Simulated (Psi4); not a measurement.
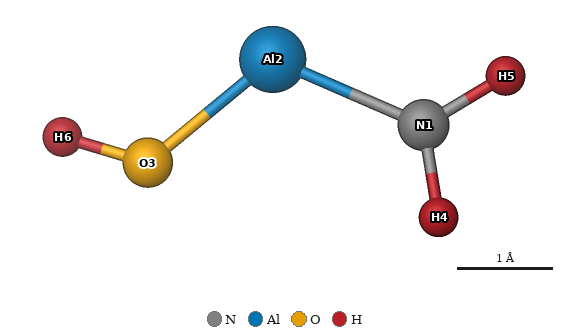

Figure 1. The starting structure (ball-and-stick view, seen at a tilt; atoms are numbered from 1 in the order of the input). Sticks mark near contacts. Bond lengths as drawn: Al–N 1.77 Å, Al–O 1.71 Å, H–N 1.01 Å and H–O 0.96 Å.

## Run report: AlNH3O, geometry relaxation (part 1 of 2)

- system: AlNH3O, multiplicity 2
- method: PBE0/def2-TZVP, UKS, dispersion D4 (Psi4 1.11)

The geometry comes from this level: PBE0-D4/def2-TZVP.

### The input (job.inp)
```
memory 1600 MB

molecule system {
  0 2
  N
  Al 1 1.769025
  O 2 1.705439 1 116.07671
  H 1 1.008658 2 124.12916 3 -0.00199
  H 1 1.006125 4 110.91983 2 179.99754
  H 3 0.95553 2 122.80363 1 -179.99891
}

set basis def2-TZVP
set reference uks
set geom_maxiter 60

opt('pbe0-d4')
```

Launch command:
```bash
psi4 -i job.inp -o job.out -n 1
```

### Output
```
Psi4 1.11 release

gradient() will perform analytic gradient computation.

   => Loading Basis Set <=

    Name: DEF2-TZVP
    Role: ORBITAL
    Keyword: BASIS

   => PBE0-D4(BJ,EEQ)ATM: Empirical Dispersion <=

        a1 =       0.400856
        a2 =       5.029288
       alp =      16.000000
        s6 =       1.000000
        s8 =       1.200655
        s9 =       1.000000
        ga =       3.000000
        gc =       2.000000
        wf =       6.000000

         ---------------------------------------------------------
                                   SCF
                              UKS Reference
                        1 Threads,   1525 MiB Core
         ---------------------------------------------------------

  ==> Geometry <==

    Molecular point group: c1
    Full point group: C1

    Geometry (in Angstrom), charge = 0, multiplicity = 2:

       Center              X                  Y                   Z               Mass
    ------------   -----------------  -----------------  -----------------  -----------------
         N           -0.000000427099     0.436121083387    -1.505938204357    14.003074004430
         AL          -0.000000427099     0.436121083387     0.263086795643    26.981538530000
         O           -0.000000427099    -1.095715023886     1.012753603751    15.994914619570
         H            0.000028572142    -0.398820688067    -2.071856218212     1.007825032230
         H            0.000011281182     1.260783565873    -2.082322889673     1.007825032230
         H           -0.000015706369    -1.207643283753     1.961705470449     1.007825032230

  Running in c1 symmetry.

  Rotational constants: A =      1.20143  B =      0.21392  C =      0.18159 [cm^-1]
  Rotational constants: A =  36018.09534  B =   6413.11034  C =   5443.82409 [MHz]
  Nuclear repulsion =   93.731226671658803

  Charge       = 0
  Multiplicity = 2
  Electrons    = 31
  Nalpha       = 16
  Nbeta        = 15

  ==> Algorithm <==

  SCF Algorithm Type is DF.
  DIIS enabled.
  MOM disabled.
  Fractional occupation disabled.
  Guess Type is SAD.
  Energy threshold   = 1.00e-08
  Density threshold  = 1.00e-08
  Integral threshold = 1.00e-12

  ==> Primary Basis <==

  Basis Set: DEF2-TZVP
    Blend: DEF2-TZVP
    Number of shells: 47
    Number of basis functions: 117
    Number of Cartesian functions: 132
    Spherical Harmonics?: true
    Max angular momentum: 3

  ==> DFT Potential <==

   => LibXC <=

    Version 7.1.2

   => Composite Functional: PBE0-D4BJEEQATM <=

    PBE0-d4bjeeqatm Hyb-GGA Exchange-Correlation Functional

    Deriv               =              1
    GGA                 =           TRUE
    Meta                =          FALSE

    Exchange Hybrid     =           TRUE
    MP2 Hybrid          =          FALSE

   => Exchange Functionals <=

    0.7500   Perdew, Burke & Ernzerhof

   => Exact (HF) Exchange <=

    0.2500               HF

   => Correlation Functionals <=

    1.0000   Perdew, Burke & Ernzerhof

   => LibXC Density Thresholds  <==

    XC_HYB_GGA_XC_PBEH:  1.00E-15

   => Molecular Quadrature <=

    Radial Scheme          =       TREUTLER
    Pruning Scheme         =           NONE
    Nuclear Scheme         =       TREUTLER

    Blocking Scheme        =         OCTREE
    BS radius alpha        =              1
    Pruning alpha          =              1
    Radial Points          =             75
    Spherical Points       =            302
    Total Points           =         131076
    Total Blocks           =           1051
    Max Points             =            256
    Max Functions          =            116
    Weights Tolerance      =       1.00E-15

   => Loading Basis Set <=

    Name: (DEF2-TZVP AUX)
    Role: JKFIT
    Keyword: DF_BASIS_SCF

  ==> Integral Setup <==

  DFHelper Memory: AOs need 0.037 GiB; user supplied 0.782 GiB.
  SCF_SUBTYPE=INCORE selected. In-core MEM_DF algorithm will be used.
  Using in-core AOs.

  ==> MemDFJK: Density-Fitted J/K Matrices <==

    J tasked:                   Yes
    K tasked:                   Yes
    wK tasked:                   No
    Memory [MiB]:               800
    Algorithm:                 Core
    Schwarz Cutoff:           1E-12
    Mask sparsity (%):       2.0016
    Fitting Condition:        1E-10

   => Auxiliary Basis Set <=

  Basis Set: (DEF2-TZVP AUX)
    Blend: DEF2-UNIVERSAL-JKFIT
    Number of shells: 106
    Number of basis functions: 336
    Number of Cartesian functions: 401
    Spherical Harmonics?: true
    Max angular momentum: 4

  Cached 100.0% of DFT collocation blocks in 0.336 [GiB].

  Minimum eigenvalue in the overlap matrix is 4.5156550288E-03.
  Reciprocal condition number of the overlap matrix is 7.3099401713E-04.
    Using symmetric orthogonalization.

  ==> Pre-Iterations <==

  SCF Guess: Superposition of Atomic Densities via on-the-fly atomic UHF (no occupation information).

   -------------------------
    Irrep   Nso     Nmo
   -------------------------
     A        117     117
   -------------------------
    Total     117     117
   -------------------------

  ==> Iterations <==

                           Total Energy        Delta E     RMS |[F,P]|

   @DF-UKS iter SAD:  -373.28356901990742   -3.73284e+02   0.00000e+00
   @DF-UKS iter   1:  -373.54238350568096   -2.58814e-01   9.96574e-03 ADIIS/DIIS
   @DF-UKS iter   2:  -372.19933459684370    1.34305e+00   1.66388e-02 ADIIS/DIIS
   @DF-UKS iter   3:  -374.05930923001699   -1.85997e+00   1.36242e-03 ADIIS/DIIS
   @DF-UKS iter   4:  -374.06609201164048   -6.78278e-03   9.94648e-04 ADIIS/DIIS
   @DF-UKS iter   5:  -374.07075077533403   -4.65876e-03   3.25471e-04 ADIIS/DIIS
   @DF-UKS iter   6:  -374.07135746327845   -6.06688e-04   4.17932e-05 DIIS
   @DF-UKS iter   7:  -374.07137121185491   -1.37486e-05   6.65415e-06 DIIS
   @DF-UKS iter   8:  -374.07137214267453   -9.30820e-07   2.61449e-06 DIIS
   @DF-UKS iter   9:  -374.07137224733799   -1.04663e-07   8.49780e-07 DIIS
   @DF-UKS iter  10:  -374.07137226690935   -1.95714e-08   2.63089e-07 DIIS
   @DF-UKS iter  11:  -374.07137226863648   -1.72713e-09   9.27717e-08 DIIS
   @DF-UKS iter  12:  -374.07137226876887   -1.32388e-10   2.29273e-08 DIIS
   @DF-UKS iter  13:  -374.07137226877740   -8.52651e-12   4.92137e-09 DIIS
  Energy and wave function converged.

  ==> Post-Iterations <==

   Electrons on quadrature grid:
      Nalpha   =   16.0000094118 ; deviation = 9.412e-06
      Nbeta    =   15.0000095654 ; deviation = 9.565e-06
      Ntotal   =   31.0000189772 ; deviation = 1.898e-05

   @Spin Contamination Metric:   1.952404444E-03
   @S^2 Expected:                7.500000000E-01
   @S^2 Observed:                7.519524044E-01
   @S   Expected:                5.000000000E-01
   @S   Observed:                5.000000000E-01

    Orbital Energies [Eh]
    ---------------------

    Alpha Occupied:

       1A    -56.139938     2A    -19.184979     3A    -14.348024
       4A     -4.171194     5A     -2.703055     6A     -2.702063
       7A     -2.697152     8A     -0.996227     9A     -0.845736
      10A     -0.514350    11A     -0.486318    12A     -0.424608
      13A     -0.366028    14A     -0.335330    15A     -0.269884
      16A     -0.208544

    Alpha Virtual:

      17A     -0.012260    18A      0.025849    19A      0.037739
      20A      0.093958    21A      0.113379    22A      0.118773
      23A      0.166519    24A      0.197878    25A      0.206533
      26A      0.227030    27A      0.230033    28A      0.237509
      29A      0.242806    30A      0.346778    31A      0.389405
      32A      0.423624    33A      0.426536    34A      0.476650
      35A      0.504037    36A      0.515239    37A      0.533639
      38A      0.546588    39A      0.584507    40A      0.643530
      41A      0.685530    42A      0.703691    43A      0.734333
      44A      0.735437    45A      0.743747    46A      0.767407
      47A      0.800409    48A      0.815785    49A      0.847827
      50A      0.859988    51A      0.861080    52A      0.992484
      53A      1.070090    54A      1.115773    55A      1.141991
      56A      1.324152    57A      1.378526    58A      1.403460
      59A      1.466035    60A      1.560745    61A      1.617448
      62A      1.722652    63A      1.736649    64A      1.822631
      65A      1.902335    66A      1.913000    67A      1.935557
      68A      1.954357    69A      2.018044    70A      2.056009
      71A      2.114177    72A      2.181899    73A      2.265648
      74A      2.296251    75A      2.377555    76A      2.388136
      77A      2.451181    78A      2.584675    79A      2.652805
      80A      2.718341    81A      2.737450    82A      2.842033
      83A      2.925714    84A      3.162750    85A      3.271641
      86A      3.364197    87A      3.839257    88A      3.966086
      89A      4.148230    90A      4.293122    91A      4.303231
      92A      4.430164    93A      4.653461    94A      4.806349
      95A      4.811626    96A      5.024403    97A      5.043511
      98A      5.154052    99A      5.173570   100A      5.186035
     101A      5.202849   102A      5.348780   103A      5.447332
     104A      5.485749   105A      5.721592   106A      6.272531
     107A      6.395768   108A      6.522121   109A      6.552682
     110A      6.744779   111A      7.038766   112A      7.676590
     113A      9.219326   114A      9.438971   115A      9.769435
     116A     31.778760   117A     43.509306

    Beta Occupied:

       1A    -56.137147     2A    -19.182477     3A    -14.346190
       4A     -4.166438     5A     -2.699783     6A     -2.695146
       7A     -2.693932     8A     -0.990251     9A     -0.842661
      10A     -0.511049    11A     -0.483311    12A     -0.413961
      13A     -0.351095    14A     -0.333359    15A     -0.269038

    Beta Virtual:
```

Timing: the Psi4 run behind this (6 atoms in its input) needed 18 s (wall time) on one thread of Intel Xeon Platinum 8259CL (Skylake/Cascade Lake). The host was shared, so the time is rough.
